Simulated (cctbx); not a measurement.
# Bonding in the diffraction of Ag₃SI

Ag₃SI in the cubic space group Pm3̄m, with a = 4.991 Å. Static structure factors of the conventional cell, from a PBE density from GPAW (a 450 eV cutoff and 4 × 4 × 4 k-points), are set against those of free spherical atoms at the same places. The cell and the atoms were relaxed with PBE first.

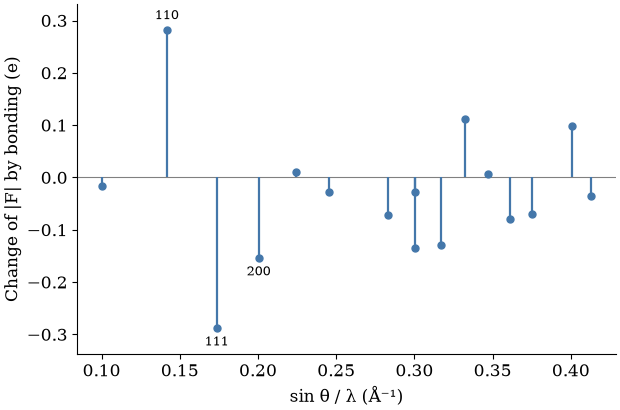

Among the reflections shown the largest change is on 111: |F| goes from 151.30 to 151.01 e, a change of −0.2 %.

```
reflection  d (Å)  free atoms (e)  crystal (e)  change (e)
       100  4.991            8.98         8.96      −0.017
       110  3.529           17.56        17.84       0.281
       111  2.881          151.30       151.01      −0.287
       200  2.495          167.64       167.49      −0.153
       210  2.232            6.29         6.30       0.010
       211  2.038           14.26        14.24      −0.027
       220  1.764          146.66       146.59      −0.072
       221  1.664            4.75         4.72      −0.027
```

Whether Ag₃SI takes this structure at room conditions isn't tested here.

Values given without a source come from calculations.

Wall times in the study that this comes from, which may hold more runs than are used here (Ag3SI), on shared hosts:

| program | run | level | atoms | k-mesh | cutoff | hardware | wall time |
| --- | --- | --- | --- | --- | --- | --- | --- |
| GPAW | SCF and density | PBE | 5 | 4×4×4 | 450 eV | 4 MPI ranks of Arm Neoverse V2 | 8.2 s |
| cctbx | structure factors | – | – | – | – | 1 thread of Arm Neoverse V2 | 0.3 s |

Each time is that of one step. Some steps read the files of earlier runs, which need not all be listed here.
